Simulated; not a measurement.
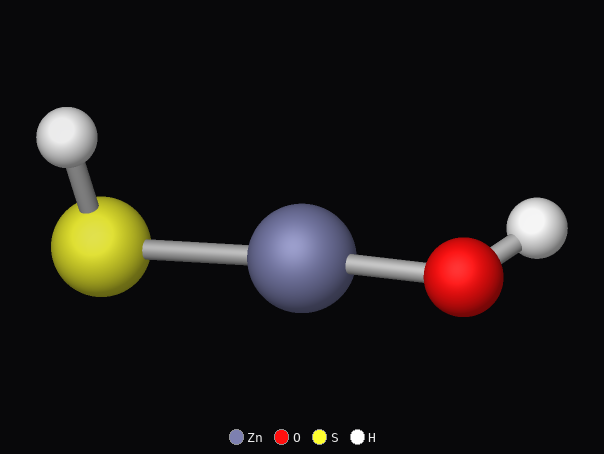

The picture shows a molecular structure as a ball-and-stick model. Every bond is drawn as one stick, whatever its order.

Count the atoms of each element.

H2OSZn, 5 atoms: 2 hydrogen, 1 oxygen, 1 sulfur and 1 zinc.

How many bonds of each kind are drawn?

1 O–Zn, 1 S–Zn, 1 O–H, 1 S–H. Sticks follow a distance rule.

More results for the same structure follow; atom numbers are the same in all pictures, views and colours differ. The geometry was computed by an optimisation with PBE0-D4/def2-TZVP.

**Shape**

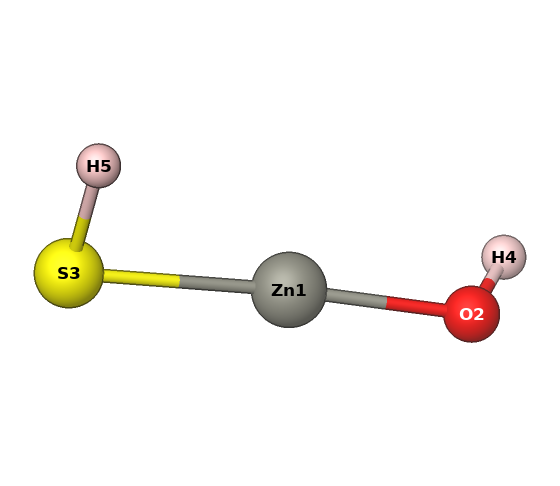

The atoms are numbered.

What is the geometry at O2?

O2 has 2 neighbours (Zn1 at 1.77, H4 at 0.96 Å); the arrangement is bent.

What is the geometry at S3?

S3 has 2 neighbours (Zn1 at 2.15, H5 at 1.34 Å); the arrangement is bent.

How are the neighbours of atom 1 arranged?

Zn1 has 2 neighbours (O2 at 1.77, S3 at 2.15 Å); the arrangement is linear.

**Dipole moment**

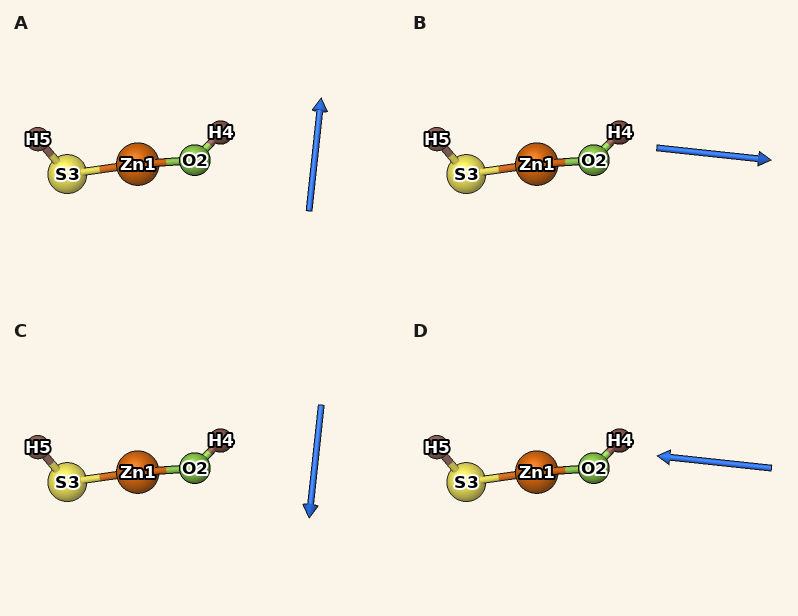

The same molecule four times, each with an arrow. Method: RKS PBE0-D4/def2-TZVP.

Which arrow points along the dipole moment, from the negative to the positive end?

A. The dipole moment is 1.57 D; it points from the side of S3 to the side of H4 (the outermost atoms at the two ends).

**Vibrations**

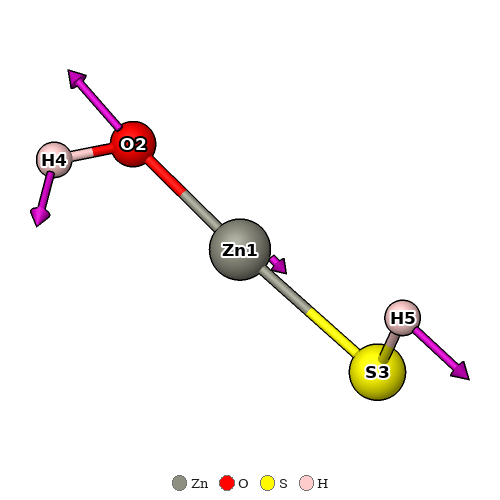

The arrows show one normal mode. Harmonic vibrations computed with RKS PBE0-D4/def2-TZVP at a stationary point of the same level.

At what wavenumber does it lie?

690 cm⁻¹; it is mode 6 of 9 counted from the lowest.

**Charges**

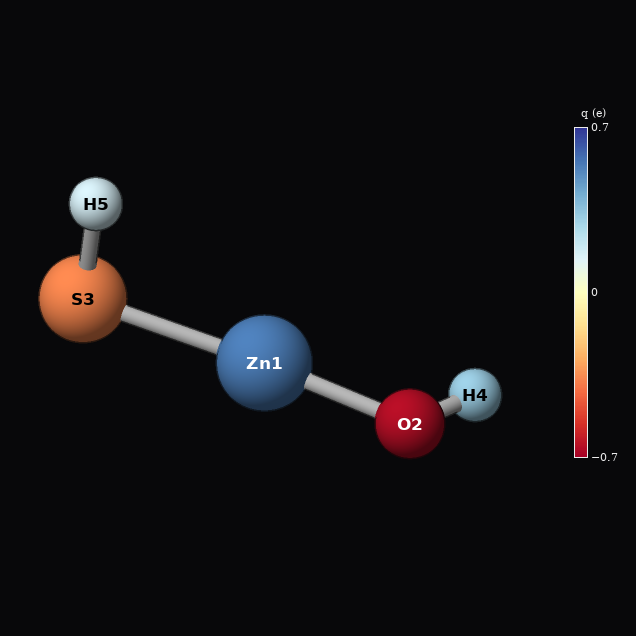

Atoms are coloured by their Mulliken charges. Properties computed with RKS PBE0-D4/def2-TZVP.

List the Mulliken charges.

```json
{"atom": "Zn1", "value (e)": "0.53"}
{"atom": "O2", "value (e)": "−0.66"}
{"atom": "S3", "value (e)": "−0.36"}
{"atom": "H4", "value (e)": "0.32"}
{"atom": "H5", "value (e)": "0.17"}
```

Mulliken values depend strongly on the basis set and can even reverse the polarity of a bond.

Wall times with 5 atoms in the input: PBE0-D4/def2-TZVP relaxation, 11 s; PBE0-D4/def2-TZVP vibrational analysis, 33 s. They ran on 4 threads of Arm Neoverse V1. Launch command: `dft run in.yaml --threads 4 --pin off --events-out ev --progress --plain --max-ram 9574MiB`. This isn't a like-for-like benchmark. The hosts were shared, so the times are rough. The program was a development build.
